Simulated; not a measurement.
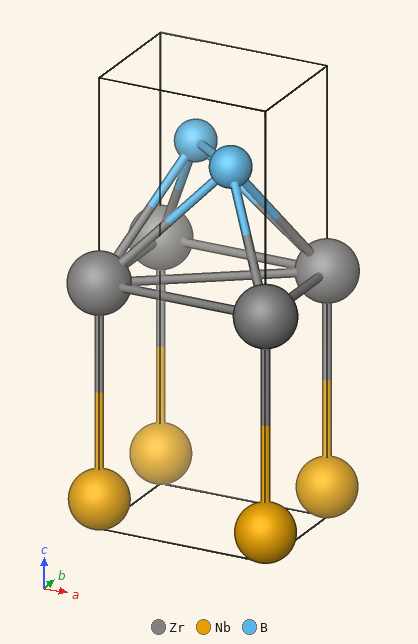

The figure gives a ball-and-stick picture of the atoms, viewed slightly off an axis. The edges of the conventional unit cell are marked. Cell: a = 3.16 Å, b = 3.16 Å, c = 6.16 Å, α = 90.00°, β = 90.00°, γ = 120.00°.

Origin of the cell: a random cell made by a generator, so it need not be a real form of the compound. Earlier steps of the study may have refined or changed the cell and positions. It went into a calculation with the program.

Describe the arrangement of the atoms.

Answer. Chemical formula ZrNbB$_{2}$. The atoms follow space group P6mm (No. 183); the Bravais lattice is primitive hexagonal. In the cell are 1 Zr, 1 Nb, 2 B, which makes 1 formula unit. Each Zr atom is coordinated by six Zr, six B and one Nb (about 3.2 Å to Zr, 2.5 Å to B, 3.0 Å to Nb). The Nb atoms are each bonded to six B and one Zr (about 2.4 Å to B, 3.0 Å to Zr). About every B there are three Zr, three Nb and three B (about 2.5 Å to Zr, 2.4 Å to Nb, 1.8 Å to B). Not all metal-metal contacts are counted. The bonds build a three-dimensional framework.

Run with DFT PBE, scalar-relativistic, plane waves, PAW and these settings: a kinetic-energy cutoff of 420 eV, an 18×18×8 mesh of k-points, Gaussian smearing of 0.1 eV, no spin polarisation.

Is the electronic structure metallic or gapped?

Answer. A metal: bands cross the Fermi level.

What charge does Bader's analysis assign to each element?

Answer. Zr +1.02 e; Nb +0.63 e; B -0.83 e.

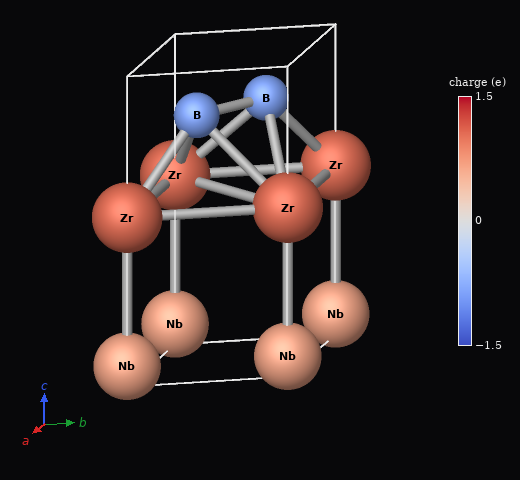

The atoms coloured by those charges. The run's cell of 4 atoms is drawn.

Do the forces and the stress vanish for this geometry?

Answer. Yes. All forces vanish to within 0.01 eV/Å. The pressure is 0.0 GPa, close to zero.

Run time: the PBE single point behind this (4 atoms in its input) took 2 min (wall time) on one thread of Intel Xeon Platinum 8259CL (Skylake/Cascade Lake), with a peak memory of 0.62 GiB. Launch command: `dft run input.yaml --threads 1 --pin off --max-ram 2560MiB --backend cpu --events-out ev --progress --plain --runs-dir out`. The host was shared with other jobs. The program was a development build.
